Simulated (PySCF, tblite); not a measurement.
# C₃H₇BS: Lewis adducts, part 2 of 4

tblite 0.8.0 and PySCF 2.14.0. Atoms count from 0. The steps go on from the part before.

## Step 9: Relaxing the molecule with GFN2-xTB

This step treats C3H8BS−, `C=C[BH2-]SC`.

What the job is given:

```
{"job": {"kind": "relax", "xc": "GFN2-xTB", "basis": "xTB"}, "charge": -1, "multiplicity": 1}
C      2.680400     0.077300    -0.572800
C      1.403100    -0.203800    -0.945100
B      0.198800     0.013900    -0.017400
S     -1.410800    -0.440900    -0.645000
C     -2.531300     0.003400     0.756200
H      3.501000    -0.092200    -1.221100
H      2.885700     0.520400     0.385300
H      1.277200    -0.636200    -1.901700
H      0.272900     0.492300     1.044000
H     -2.544700     1.084300     0.858900
H     -3.526800    -0.350900     0.477600
H     -2.200800    -0.470500     1.662400
H     -0.128700     0.957200    -0.727200
```

Log:

```text
step      E/eV     max force
  0    -410.50192    6.192
  1    -411.30994    3.421
  2    -412.10562    1.709
  3    -412.28510    1.386
  4    -412.39863    1.228
  5    -412.52744    1.068
  6    -412.61380    0.632
  7    -412.65400    0.515
  8    -412.67618    0.406
  9    -412.69607    0.365
 10    -412.70797    0.399
 11    -412.72341    0.337
 12    -412.73309    0.282
 13    -412.74128    0.238
 14    -412.75054    0.264
 15    -412.75888    0.311
 16    -412.76572    0.302
 17    -412.77136    0.249
 18    -412.77573    0.226
 19    -412.77984    0.204
 20    -412.78295    0.139
 21    -412.78449    0.097
 22    -412.78543    0.087
 23    -412.78615    0.085
 24    -412.78677    0.082
 25    -412.78729    0.080
 26    -412.78772    0.076
 27    -412.78816    0.065
 28    -412.78866    0.059
 29    -412.78919    0.073
 30    -412.78975    0.071
 31    -412.79028    0.070
 32    -412.79072    0.055
 33    -412.79105    0.055
 34    -412.79135    0.050
 35    -412.79171    0.061
 36    -412.79217    0.071
 37    -412.79263    0.065
 38    -412.79299    0.057
 39    -412.79330    0.041
 40    -412.79367    0.051
 41    -412.79413    0.059
 42    -412.79460    0.052
 43    -412.79500    0.053
 44    -412.79537    0.049
 45    -412.79579    0.059
 46    -412.79625    0.060
 47    -412.79663    0.043
 48    -412.79687    0.039
 49    -412.79706    0.044
 50    -412.79727    0.045
 51    -412.79754    0.043
 52    -412.79784    0.043
 53    -412.79815    0.043
 54    -412.79846    0.045
 55    -412.79878    0.046
 56    -412.79914    0.045
 57    -412.79949    0.044
 58    -412.79979    0.047
 59    -412.80007    0.046
 60    -412.80037    0.039
 61    -412.80068    0.048
 62    -412.80094    0.045
 63    -412.80110    0.032
 64    -412.80119    0.036
 65    -412.80134    0.042
 66    -412.80168    0.059
 67    -412.80232    0.074
 68    -412.80327    0.087
 69    -412.80446    0.071
 70    -412.80540    0.076
 71    -412.80605    0.084
 72    -412.80665    0.081
 73    -412.80700    0.088
 74    -412.80685    0.123
 75    -412.80789    0.040
 76    -412.80812    0.036
 77    -412.80856    0.040
 78    -412.80867    0.030
 79    -412.80879    0.009
```

The steps of the relaxation: (not every step is listed)

| step | energy from step 0 (eV) | largest force (eV/Å) |
| --- | --- | --- |
| 0 | 0.0000 | 6.1923 |
| 1 | -0.8080 | 3.4207 |
| 2 | -1.6037 | 1.7091 |
| 3 | -1.7832 | 1.3855 |
| 4 | -1.8967 | 1.2284 |
| 5 | -2.0255 | 1.0676 |
| 6 | -2.1119 | 0.6317 |
| 7 | -2.1521 | 0.5145 |
| 8 | -2.1743 | 0.4063 |
| 14 | -2.2486 | 0.2642 |
| 20 | -2.2810 | 0.1390 |
| 26 | -2.2858 | 0.0761 |
| 32 | -2.2888 | 0.0552 |
| 38 | -2.2911 | 0.0568 |
| 44 | -2.2935 | 0.0493 |
| 50 | -2.2954 | 0.0453 |
| 56 | -2.2972 | 0.0448 |
| 62 | -2.2990 | 0.0447 |
| 68 | -2.3014 | 0.0866 |
| 74 | -2.3049 | 0.1229 |
| 75 | -2.3060 | 0.0398 |
| 76 | -2.3062 | 0.0362 |
| 77 | -2.3066 | 0.0398 |
| 78 | -2.3068 | 0.0296 |
| 79 | -2.3069 | 0.0088 |

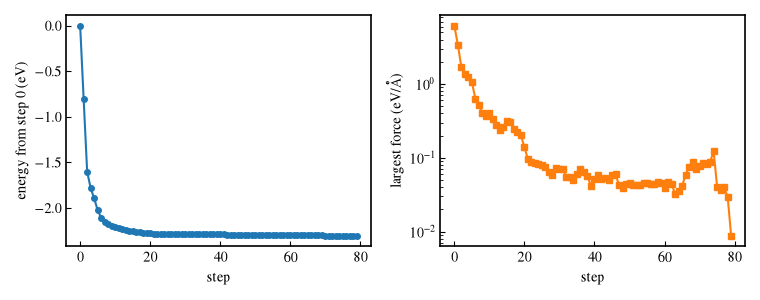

Energy and largest force along the relaxation.

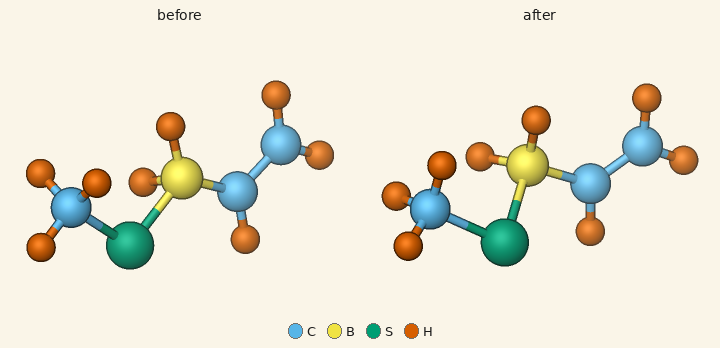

Before and after, at one scale.

Distances of close pairs at the start and the end, largest changes first:

| bond | before (Å) | after (Å) | change (Å) |
| --- | --- | --- | --- |
| B2–S3 | 1.786 | 1.980 | +0.193 |
| C1–B2 | 1.536 | 1.598 | +0.062 |
| B2–H8 | 1.167 | 1.208 | +0.041 |
| C0–C1 | 1.360 | 1.324 | -0.036 |
| C1–H7 | 1.057 | 1.091 | +0.034 |
| S3–C4 | 1.848 | 1.816 | -0.032 |
| C0–H5 | 1.059 | 1.089 | +0.029 |
| C4–H11 | 1.075 | 1.090 | +0.015 |

The final coordinates are the input of the step that follows.

## Step 10: Vibrational analysis with GFN2-xTB

What the job is given:

```
{"job": {"kind": "ir", "xc": "GFN2-xTB", "basis": "xTB"}, "charge": -1, "multiplicity": 1}
C      2.685790    -0.068456    -0.603076
C      1.411906    -0.039071    -0.963445
B      0.171319     0.393699    -0.053963
S     -1.291853    -0.906688    -0.351177
C     -2.542396    -0.073506     0.669317
H      3.499716    -0.341361    -1.272430
H      2.991154     0.187770     0.402763
H      1.191574    -0.313943    -1.996376
H      0.403126     0.382314     1.131031
H     -2.694296     0.939800     0.298807
H     -3.473078    -0.634858     0.610663
H     -2.197536    -0.030497     1.702039
H     -0.279374     1.459278    -0.420005
```

Log:

```text
mode    cm-1     km/mol
  1      52.4      6.02
  2      58.0      4.45
  3     119.3      0.32
  4     156.7      7.32
  5     239.8      0.02
  6     326.2      1.53
  7     460.1      7.28
  8     588.4     12.42
  9     728.4      7.28
 10     788.8     22.35
 11     851.8      5.56
 12     865.1     12.90
 13     927.8      0.19
 14     940.5      0.01
 15     943.4      1.69
 16    1045.1     62.01
 17    1053.4     85.43
 18    1062.3    193.65
 19    1218.3    127.19
 20    1296.4      3.89
 21    1309.3     29.09
 22    1440.5     20.96
 23    1472.9      0.03
 24    1482.5      0.31
 25    1674.3      1.24
 26    2211.2    388.89
 27    2290.5    232.07
 28    2929.3    154.82
 29    2955.5    236.92
 30    2963.0     42.51
 31    2975.2     33.05
 32    2995.9     52.67
 33    3040.6    112.22
ZPE 259.965  H(298)-E 282.713  G(298)-E 177.277 kJ/mol  S 353.63 J/(mol K)
```

The strongest bands and the atoms that carry them (share of the mass-weighted mode):

| cm⁻¹ | km/mol | atoms |
| --- | --- | --- |
| 1053 | 85.4 | H7 38 %, H6 20 %, H12 16 % |
| 1062 | 193.7 | H8 38 %, H12 11 %, H5 11 % |
| 1218 | 127.2 | H12 44 %, H8 42 %, B2 12 % |
| 2211 | 388.9 | H12 78 %, H8 13 % |
| 2290 | 232.1 | H8 80 %, H12 16 % |
| 2929 | 154.8 | H5 49 %, H7 44 % |
| 2956 | 236.9 | H7 49 %, H5 43 % |
| 3041 | 112.2 | H6 93 % |

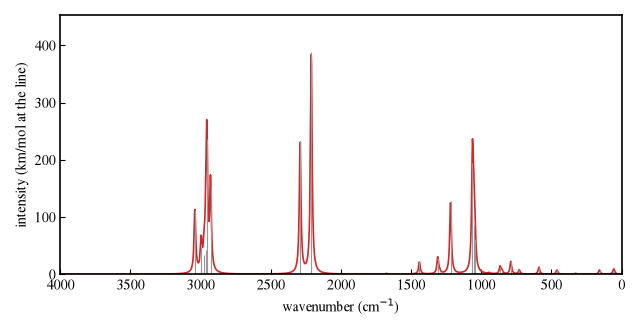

The infrared spectrum from these modes, unscaled. Lines are broadened to a width of 14 cm⁻¹ (Lorentzian).

## Step 11: Single point (C₃H₈BS−): M06-2X/ma-def2-SVP

Geometry: GFN2-xTB.

The job, as its differences from that of step 10:

```diff
@@ -1,2 +1,2 @@
-{"job": {"kind": "ir", "xc": "GFN2-xTB", "basis": "xTB"}, "charge": -1, "multiplicity": 1}
+{"job": {"kind": "sp", "xc": "M06-2X", "basis": "ma-def2-SVP", "grid": 3}, "charge": -1, "multiplicity": 1}
 C      2.685790    -0.068456    -0.603076
```

Log:

```text
coarse grid: 46816 points
cycle   1  E = -541.8237287693  dE =  3.279e-01  |g| = 4.034e-01  |ddm| = 3.618e+00
cycle   2  E = -541.8450633229  dE = -2.133e-02  |g| = 3.714e-01  |ddm| = 1.898e+00
cycle   3  E = -541.8879612321  dE = -4.290e-02  |g| = 6.652e-02  |ddm| = 8.824e-01
cycle   4  E = -541.8889340953  dE = -9.729e-04  |g| = 3.201e-02  |ddm| = 9.803e-02
cycle   5  E = -541.8892005786  dE = -2.665e-04  |g| = 3.708e-03  |ddm| = 4.172e-02
cycle   6  E = -541.8892051122  dE = -4.534e-06  |g| = 1.372e-03  |ddm| = 1.063e-02
final grid: 153744 points
cycle   7  E = -541.8891135018  dE = -5.079e-06  |g| = 2.353e-03  |ddm| = 1.692e-02
cycle   8  E = -541.8891137858  dE = -2.840e-07  |g| = 2.212e-03  |ddm| = 6.145e-03
cycle   9  E = -541.8891151309  dE = -1.345e-06  |g| = 1.940e-04  |ddm| = 2.745e-03
cycle  10  E = -541.8891151409  dE = -1.001e-08  |g| = 8.774e-05  |ddm| = 5.267e-04
cycle  11  E = -541.8891151431  dE = -2.165e-09  |g| = 2.861e-05  |ddm| = 2.834e-04
converged SCF energy = -541.8891151431
```

Wall time 34 s (1 thread of Intel Xeon at 2.50GHz, shared host); peak memory 0.54 GiB.

## Step 12: Single point (H−): M06-2X/aug-cc-pVQZ

Geometry: atom.

What the job is given:

```
{"job": {"kind": "sp", "xc": "M06-2X", "basis": "aug-cc-pVQZ", "grid": 3}, "charge": -1, "multiplicity": 1}
H      0.000000     0.000000     0.000000
```

Log:

```text
coarse grid: 2472 points
cycle   1  E = -0.4761181254  dE = -8.061e-02  |g| = 2.158e-01  |ddm| = 7.428e-01
cycle   2  E = -0.5125863997  dE = -3.647e-02  |g| = 1.278e-01  |ddm| = 1.432e+00
cycle   3  E = -0.5250986543  dE = -1.251e-02  |g| = 1.880e-02  |ddm| = 6.696e-01
cycle   4  E = -0.5251771178  dE = -7.846e-05  |g| = 4.068e-03  |ddm| = 6.974e-02
cycle   5  E = -0.5251865735  dE = -9.456e-06  |g| = 1.753e-03  |ddm| = 2.392e-02
final grid: 9808 points
cycle   6  E = -0.5251848880  dE = -2.015e-06  |g| = 7.239e-04  |ddm| = 1.246e-02
cycle   7  E = -0.5251854431  dE = -5.551e-07  |g| = 4.372e-04  |ddm| = 5.086e-03
cycle   8  E = -0.5251856131  dE = -1.700e-07  |g| = 1.822e-04  |ddm| = 4.273e-03
cycle   9  E = -0.5251856578  dE = -4.468e-08  |g| = 1.281e-05  |ddm| = 2.492e-03
cycle  10  E = -0.5251856579  dE = -1.161e-10  |g| = 3.810e-07  |ddm| = 7.803e-05
converged SCF energy = -0.5251856579
```

Run time: 0.72 s. Hardware: 1 thread of Intel Xeon at 2.50GHz, shared host; peak memory 0.29 GiB.

## Step 13: Single point (C3H8BS−): M06-2X/ma-def2-SVP in 1,4-dioxane

Geometry: GFN2-xTB.

What the job is given:

```
{"job": {"kind": "sp", "xc": "M06-2X", "basis": "ma-def2-SVP", "grid": 3, "solvent": "1,4-dioxane"}, "charge": -1, "multiplicity": 1}
C      2.685790    -0.068456    -0.603076
C      1.411906    -0.039071    -0.963445
B      0.171319     0.393699    -0.053963
S     -1.291853    -0.906688    -0.351177
C     -2.542396    -0.073506     0.669317
H      3.499716    -0.341361    -1.272430
H      2.991154     0.187770     0.402763
H      1.191574    -0.313943    -1.996376
H      0.403126     0.382314     1.131031
H     -2.694296     0.939800     0.298807
H     -3.473078    -0.634858     0.610663
H     -2.197536    -0.030497     1.702039
H     -0.279374     1.459278    -0.420005
```

Log:

```text
final grid: 153744 points
cycle   1  E = -541.9351409580  dE = -5.749e-04  |g| = 1.871e-02  |ddm| = 2.570e-01
cycle   2  E = -541.9351426384  dE = -1.680e-06  |g| = 1.995e-02  |ddm| = 6.808e-02
cycle   3  E = -541.9352559563  dE = -1.133e-04  |g| = 2.587e-03  |ddm| = 2.800e-02
cycle   4  E = -541.9352577951  dE = -1.839e-06  |g| = 6.995e-04  |ddm| = 4.542e-03
cycle   5  E = -541.9352580523  dE = -2.572e-07  |g| = 1.666e-04  |ddm| = 2.985e-03
cycle   6  E = -541.9352580622  dE = -9.943e-09  |g| = 5.470e-05  |ddm| = 4.708e-04
converged SCF energy = -541.9352580622
```

Run time: 29 s. Hardware: 1 thread of Intel Xeon at 2.50GHz, shared host; peak memory 0.63 GiB.

## Step 14: Single point (C₃H₇BS): M06-2X/ma-def2-SVP in 1,4-dioxane

Geometry: GFN2-xTB.

What the job is given:

```
{"job": {"kind": "sp", "xc": "M06-2X", "basis": "ma-def2-SVP", "grid": 3, "solvent": "1,4-dioxane"}, "charge": 0, "multiplicity": 1}
C      2.664132     0.083407    -0.567484
C      1.413856    -0.212436    -0.922125
B      0.181384     0.021524    -0.020577
S     -1.408323    -0.455535    -0.624415
C     -2.528053     0.007266     0.744877
H      3.511958    -0.090464    -1.212309
H      2.885317     0.514560     0.396313
H      1.265730    -0.645177    -1.906718
H      0.263933     0.499185     1.045230
H     -2.535315     1.086986     0.853586
H     -3.519837    -0.346924     0.484450
H     -2.192386    -0.463764     1.662542
```

Log:

```text
final grid: 143936 points
cycle   1  E = -541.2560946415  dE = -9.596e-05  |g| = 6.553e-03  |ddm| = 8.808e-02
cycle   2  E = -541.2560980177  dE = -3.376e-06  |g| = 6.473e-03  |ddm| = 2.934e-02
cycle   3  E = -541.2561096116  dE = -1.159e-05  |g| = 9.911e-04  |ddm| = 8.253e-03
cycle   4  E = -541.2561098898  dE = -2.782e-07  |g| = 3.604e-04  |ddm| = 1.903e-03
cycle   5  E = -541.2561099377  dE = -4.790e-08  |g| = 1.178e-04  |ddm| = 1.116e-03
cycle   6  E = -541.2561099422  dE = -4.577e-09  |g| = 2.254e-05  |ddm| = 2.643e-04
converged SCF energy = -541.2561099422
```

It took 24 s on 1 thread of Intel Xeon at 2.50GHz, shared host; peak memory 0.62 GiB.

## Step 15: Single point (H−): M06-2X/aug-cc-pVQZ in 1,4-dioxane

Geometry: atom.

What the job is given:

```
{"job": {"kind": "sp", "xc": "M06-2X", "basis": "aug-cc-pVQZ", "grid": 3, "solvent": "1,4-dioxane"}, "charge": -1, "multiplicity": 1}
H      0.000000     0.000000     0.000000
```

Log:

```text
final grid: 9808 points
cycle   1  E = -0.5879435068  dE = -8.589e-03  |g| = 3.740e-02  |ddm| = 5.119e-01
cycle   2  E = -0.5885118159  dE = -5.683e-04  |g| = 1.042e-02  |ddm| = 1.947e-01
cycle   3  E = -0.5885846262  dE = -7.281e-05  |g| = 3.286e-03  |ddm| = 5.539e-02
cycle   4  E = -0.5885966919  dE = -1.207e-05  |g| = 1.000e-03  |ddm| = 2.470e-02
cycle   5  E = -0.5885985626  dE = -1.871e-06  |g| = 1.174e-04  |ddm| = 1.728e-02
cycle   6  E = -0.5885985715  dE = -8.903e-09  |g| = 9.068e-06  |ddm| = 9.733e-04
converged SCF energy = -0.5885985715
```

It took 0.58 s on 1 thread of Intel Xeon at 2.50GHz, shared host; peak memory 0.29 GiB.

## Step 16: Geometry optimisation with GFN2-xTB

This step treats C3H7BFS−, `C=C[BH-](F)SC`.

What the job is given:

```
{"job": {"kind": "relax", "xc": "GFN2-xTB", "basis": "xTB"}, "charge": -1, "multiplicity": 1}
C      2.680400     0.077300    -0.572800
C      1.403100    -0.203800    -0.945100
B      0.198800     0.013900    -0.017400
S     -1.410800    -0.440900    -0.645000
C     -2.531300     0.003400     0.756200
H      3.501000    -0.092200    -1.221100
H      2.885700     0.520400     0.385300
H      1.277200    -0.636200    -1.901700
H      0.272900     0.492300     1.044000
H     -2.544700     1.084300     0.858900
H     -3.526800    -0.350900     0.477600
H     -2.200800    -0.470500     1.662400
F      0.126100    -1.424100     0.301400
```

Log:

```text
step      E/eV     max force
  0    -526.65063    7.725
  1    -527.85467    3.554
  2    -528.60685    2.301
  3    -528.83876    1.327
  4    -528.95021    0.961
  5    -529.02367    0.810
  6    -529.11131    0.756
  7    -529.15209    0.479
  8    -529.16875    0.331
  9    -529.18474    0.315
 10    -529.19571    0.345
 11    -529.20656    0.336
 12    -529.21592    0.220
 13    -529.22318    0.238
 14    -529.22969    0.269
 15    -529.23830    0.350
 16    -529.24725    0.268
 17    -529.25425    0.231
 18    -529.25943    0.188
 19    -529.26341    0.175
 20    -529.26617    0.133
 21    -529.26785    0.095
 22    -529.26878    0.092
 23    -529.26949    0.071
 24    -529.27011    0.071
 25    -529.27064    0.061
 26    -529.27118    0.074
 27    -529.27185    0.068
 28    -529.27266    0.076
 29    -529.27354    0.081
 30    -529.27443    0.091
 31    -529.27529    0.079
 32    -529.27607    0.065
 33    -529.27673    0.067
 34    -529.27731    0.061
 35    -529.27794    0.081
 36    -529.27876    0.080
 37    -529.27970    0.079
 38    -529.28051    0.080
 39    -529.28116    0.059
 40    -529.28179    0.075
 41    -529.28248    0.075
 42    -529.28326    0.071
 43    -529.28405    0.073
 44    -529.28485    0.067
 45    -529.28571    0.073
 46    -529.28661    0.070
 47    -529.28741    0.066
 48    -529.28804    0.075
 49    -529.28858    0.079
 50    -529.28917    0.075
 51    -529.28984    0.078
 52    -529.29048    0.079
 53    -529.29110    0.076
 54    -529.29176    0.067
 55    -529.29284    0.077
 56    -529.29351    0.088
 57    -529.29496    0.072
 58    -529.29605    0.089
 59    -529.29677    0.115
 60    -529.29798    0.128
 61    -529.29913    0.093
 62    -529.30084    0.073
 63    -529.30122    0.068
 64    -529.30186    0.103
 65    -529.30359    0.116
 66    -529.30463    0.103
 67    -529.30717    0.118
 68    -529.30900    0.136
 69    -529.29900    0.542
 70    -529.31191    0.123
 71    -529.31338    0.122
 72    -529.31657    0.185
 73    -529.31817    0.072
 74    -529.31887    0.065
 75    -529.32091    0.099
 76    -529.32182    0.075
 77    -529.32304    0.095
 78    -529.32341    0.046
 79    -529.32359    0.031
 80    -529.32369    0.026
 81    -529.32378    0.042
 82    -529.32390    0.051
 83    -529.32428    0.082
 84    -529.32465    0.101
 85    -529.32519    0.096
 86    -529.32581    0.070
 87    -529.32660    0.077
 88    -529.32755    0.073
 89    -529.32838    0.108
 90    -529.32842    0.140
 91    -529.32981    0.059
 92    -529.33029    0.052
 93    -529.33087    0.062
 94    -529.33128    0.049
 95    -529.33185    0.071
 96    -529.33252    0.047
 97    -529.33285    0.061
 98    -529.33279    0.113
 99    -529.33311    0.035
100    -529.33317    0.024
101    -529.33331    0.022
102    -529.33341    0.032
103    -529.33361    0.035
104    -529.33381    0.036
105    -529.33403    0.033
106    -529.33426    0.046
107    -529.33457    0.041
108    -529.33495    0.078
109    -529.33393    0.155
110    -529.33536    0.054
111    -529.33547    0.044
112    -529.33564    0.035
113    -529.33572    0.027
114    -529.33620    0.047
115    -529.33674    0.058
116    -529.33751    0.078
117    -529.33832    0.084
118    -529.33895    0.059
119    -529.33913    0.064
120    -529.33938    0.032
121    -529.33949    0.051
122    -529.33960    0.021
123    -529.33964    0.014
124    -529.33967    0.012
125    -529.33968    0.009
```

The steps of the relaxation: (not every step is listed)

| step | energy from step 0 (eV) | largest force (eV/Å) |
| --- | --- | --- |
| 0 | 0.0000 | 7.7246 |
| 1 | -1.2040 | 3.5539 |
| 2 | -1.9562 | 2.3007 |
| 3 | -2.1881 | 1.3270 |
| 4 | -2.2996 | 0.9605 |
| 5 | -2.3730 | 0.8103 |
| 6 | -2.4607 | 0.7563 |
| 7 | -2.5015 | 0.4790 |
| 8 | -2.5181 | 0.3311 |
| 19 | -2.6128 | 0.1749 |
| 30 | -2.6238 | 0.0906 |
| 41 | -2.6318 | 0.0747 |
| 52 | -2.6399 | 0.0786 |
| 63 | -2.6506 | 0.0675 |
| 74 | -2.6682 | 0.0653 |
| 85 | -2.6746 | 0.0958 |
| 96 | -2.6819 | 0.0471 |
| 107 | -2.6839 | 0.0415 |
| 118 | -2.6883 | 0.0585 |
| 120 | -2.6888 | 0.0318 |
| 121 | -2.6889 | 0.0506 |
| 122 | -2.6890 | 0.0212 |
| 123 | -2.6890 | 0.0141 |
| 124 | -2.6890 | 0.0124 |
| 125 | -2.6891 | 0.0093 |

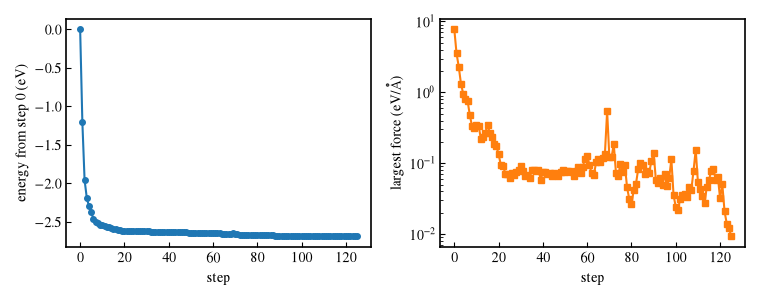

Energy and force, step by step.

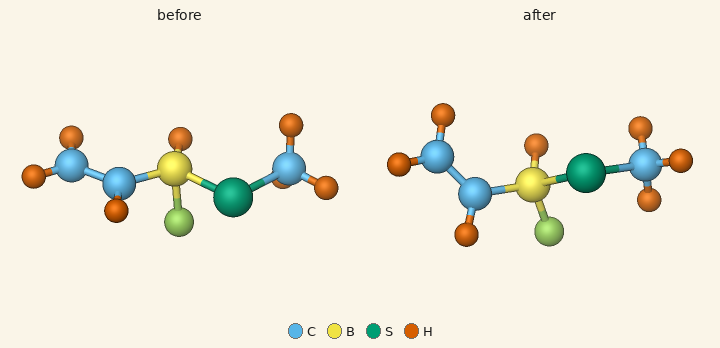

Before and after, at one scale.

Close pairs (by a distance rule), those that changed most:

| bond | before (Å) | after (Å) | change (Å) |
| --- | --- | --- | --- |
| B2–S3 | 1.786 | 1.997 | +0.211 |
| C1–B2 | 1.536 | 1.601 | +0.065 |
| B2–F12 | 1.475 | 1.417 | -0.058 |
| B2–H8 | 1.167 | 1.207 | +0.040 |
| C0–C1 | 1.360 | 1.324 | -0.036 |
| C1–H7 | 1.057 | 1.089 | +0.032 |
| S3–C4 | 1.848 | 1.820 | -0.029 |
| C0–H5 | 1.059 | 1.087 | +0.027 |

The final coordinates are the input of the step that follows.

## Step 17: Vibrational analysis with GFN2-xTB

What the job is given:

```
{"job": {"kind": "ir", "xc": "GFN2-xTB", "basis": "xTB"}, "charge": -1, "multiplicity": 1}
C      2.477224     0.368750    -0.817750
C      1.540061    -0.556175    -0.681476
B      0.288156    -0.498911     0.314350
S     -1.256260     0.184862    -0.751666
C     -2.480719     0.130583     0.593442
H      3.296411     0.296915    -1.528074
H      2.466003     1.269014    -0.219787
H      1.614509    -1.436186    -1.319295
H      0.397016     0.250182     1.254480
H     -2.191033     0.832725     1.374517
H     -3.452580     0.402078     0.186941
H     -2.512732    -0.877320     1.000598
F     -0.055116    -1.793391     0.776411
```

Log:

```text
mode    cm-1     km/mol
  1      49.6      8.35
  2      57.9      0.21
  3     119.1      0.26
  4     150.0      6.86
  5     188.0      0.23
  6     270.7      1.59
  7     298.0      2.00
  8     395.1      9.85
  9     477.6     22.04
 10     628.2     37.50
 11     727.8      7.63
 12     829.5     85.08
 13     874.7      7.33
 14     887.0     87.20
 15     939.2      6.44
 16     943.7      2.72
 17     999.3    205.95
 18    1039.0     13.97
 19    1047.2     24.39
 20    1092.4    162.53
 21    1289.5      7.56
 22    1307.1     27.29
 23    1437.3      7.34
 24    1470.9      0.02
 25    1478.0      0.27
 26    1679.0      3.45
 27    2287.5    279.87
 28    2956.9    121.46
 29    2971.5     43.06
 30    2980.9    200.19
 31    3002.0     29.73
 32    3003.7     34.59
 33    3056.9     93.60
ZPE 244.845  H(298)-E 269.741  G(298)-E 158.428 kJ/mol  S 373.34 J/(mol K)
```

The strongest bands and the atoms that carry them (share of the mass-weighted mode):

| cm⁻¹ | km/mol | atoms |
| --- | --- | --- |
| 830 | 85.1 | B2 48 %, F12 17 %, C1 12 % |
| 887 | 87.2 | B2 42 %, H8 20 %, F12 15 % |
| 999 | 205.9 | H8 68 %, B2 16 % |
| 1092 | 162.5 | H8 70 %, B2 20 % |
| 2288 | 279.9 | H8 93 % |
| 2957 | 121.5 | H5 49 %, H7 44 % |
| 2981 | 200.2 | H7 48 %, H5 43 % |
| 3057 | 93.6 | H6 93 % |

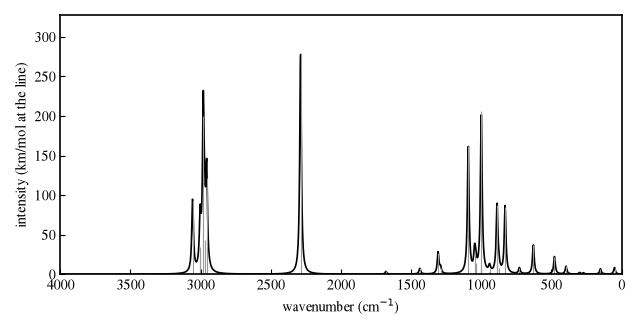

The infrared spectrum from these modes, unscaled. Lines are broadened to a width of 14 cm⁻¹ (Lorentzian).

(Part 2 of 4 ends here.)
